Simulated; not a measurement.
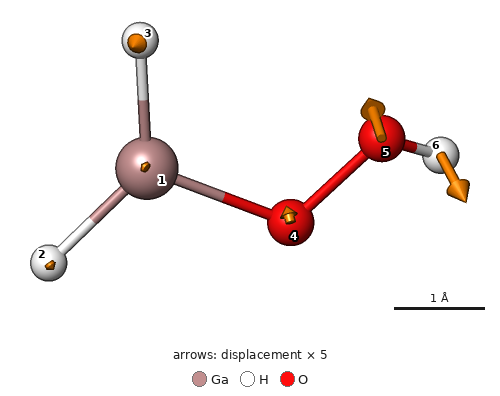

A relaxation of GaH3O2. The starting structure is drawn; orange arrows show the displacements, magnified 5 times. The two geometries are superimposed by the best rigid fit.

A ball-and-stick model, seen at a tilt.

It is one of the separated products of a reaction.

Level of theory: RKS PBE0-D4/def2-TZVP. Settings: force threshold 0.005 eV/Å; at most 200 steps.

Question: What did the optimiser do to the structure, and how much energy did it gain?

Answer: The energy falls by 0.11 kcal/mol in 16 accepted moves (21 points after the start). Largest force component: 0.15 eV/Å at the start, 0.00063 eV/Å at the end. The line search rejected the trial steps at points 3, 8, 10, 18, 19 of the run, counted from 0. The forces were under the threshold at step 13 (counted from 0), but the run went on from there. The atom that moves furthest after the best rigid fit is O5 (0.15 Å). By element the largest moves are O 0.15 Å, H 0.15 Å, Ga 0.02 Å. Near-neighbour distances that change, for instance: Ga1–O4 1.815 → 1.809 Å.

Time and hardware: the PBE0-D4/def2-TZVP relaxation behind this (6 atoms in its input) needed 28 s of wall time on 4 threads of Arm Neoverse V2. Command: `dft run in.yaml --threads 4 --pin off --events-out ev --progress --plain --max-ram 9574MiB`. The host was shared with other jobs. The program was a development build.
